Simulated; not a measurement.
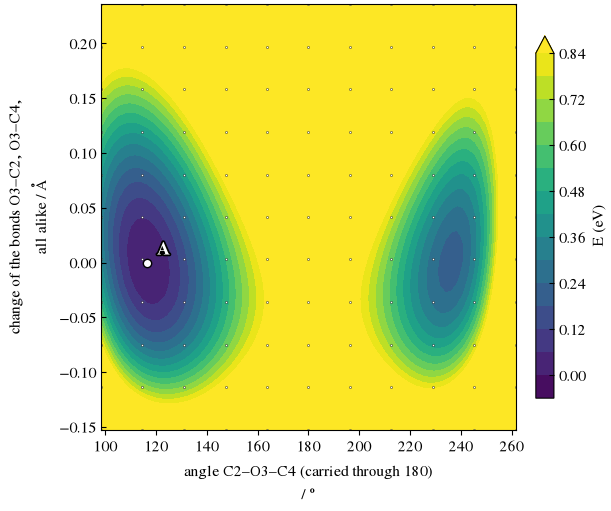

C₅H₈O, SMILES C#COC(C)C. Coordinates scanned: (1) angle C2–O3–C4 (carried through 180); (2) change of the bonds O3–C2, O3–C4, all alike. Nothing is relaxed (all other coordinates rigid). The scan uses an 11 × 11 grid. Points are written as (first, second). All energies are given in eV relative to the relaxed molecule at the same level. Theory: RKS PBE-D4/def2-SVP.

Drawn: filled contours, dots at the grid points, one colour for all values above the top of the scale, the well A. Between grid points the surface is interpolated.

Q: Estimate the position of the minimum and the force constants in these coordinates. Take the well at A.

A: The interpolated minimum is at the first coordinate ≈ 116.7°, the second coordinate ≈ 0.000 Å. The curvatures there are about 5.9 eV/rad² and 81 eV/Å², with a cross term of about 5.6 eV/(rad·Å). Round the minimum the valley is somewhat tilted: raising the first coordinate shifts the best value of the second coordinate downwards (coupling k₁₂/√(k₁₁k₂₂) about 0.3).

Cost: the run behind this (14 atoms in its input) took 11 min (wall time) on one thread of Arm Neoverse V2. Launch command: `dft run input.yaml --threads 1 --pin off --max-ram 2560MiB --backend cpu --events-out ev --progress --plain --runs-dir out`. The host was shared, so the time is rough. The program was a development build.
